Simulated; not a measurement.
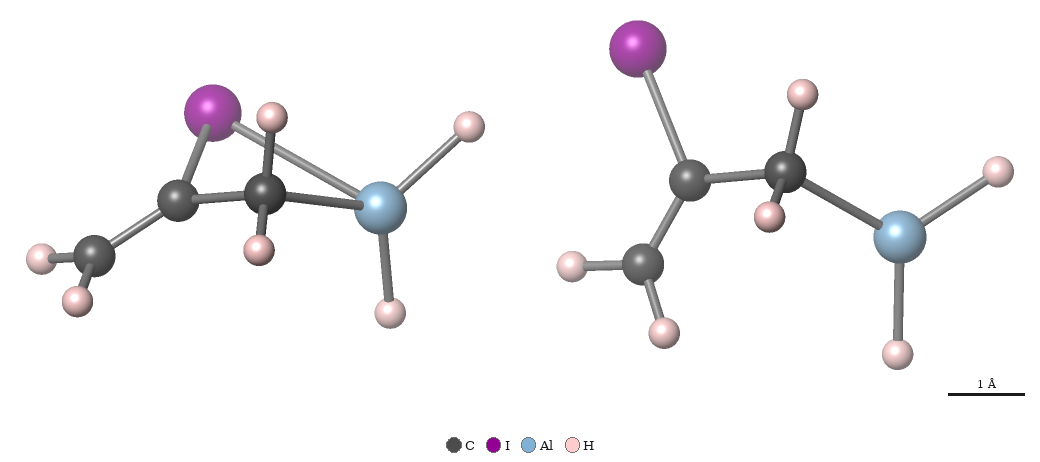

Two geometries of C$_{3}$H$_{6}$AlI (coarse preliminary run), drawn at one scale. One is the start of a relaxation, the other its converged end. A ball-and-stick model, seen face on.

Computed with RKS PBE-D4/def2-SVP. (force threshold 0.03 eV/Å; at most 200 steps)

> Which of the two is the end point?

The left one is the relaxed one. The start comes from a force field. Over 18 accepted moves (20 points after the start) the energy falls by 11.4 kcal/mol. The largest force component goes from 3.2 to 0.023 eV/Å. The line search rejected the trial steps at points 15, 19 of the run, counted from 0. The largest move after the best rigid fit is that of the I atom, 1.71 Å. Largest moves by element: I 1.71 Å, H 1.19 Å, C 0.50 Å, Al 0.46 Å. Among the contacts that change: Al–I 4.393 → 2.936 Å, C–I 2.116 → 2.212 Å, C–C 1.550 → 1.474 Å, C–H 1.175 → 1.110 Å. New bonds form: Al–I (4.39 → 2.94 Å). Bond angles that change, for instance: C–C–C 123.2° → 134.0°, I–C–C 117.9° → 108.2°, Al–C–H 108.2° → 117.7°. Among other motions, groups turn about C–C by about 55°.

Run time: a run of the calculation behind this (11 atoms in its input) took 31 s (wall time) on 4 threads of Arm Neoverse V1. Launch command: `dft run in.yaml --threads 4 --pin off --events-out ev --progress --plain --max-ram 10444MiB`. The host was shared, and the program was a development build.
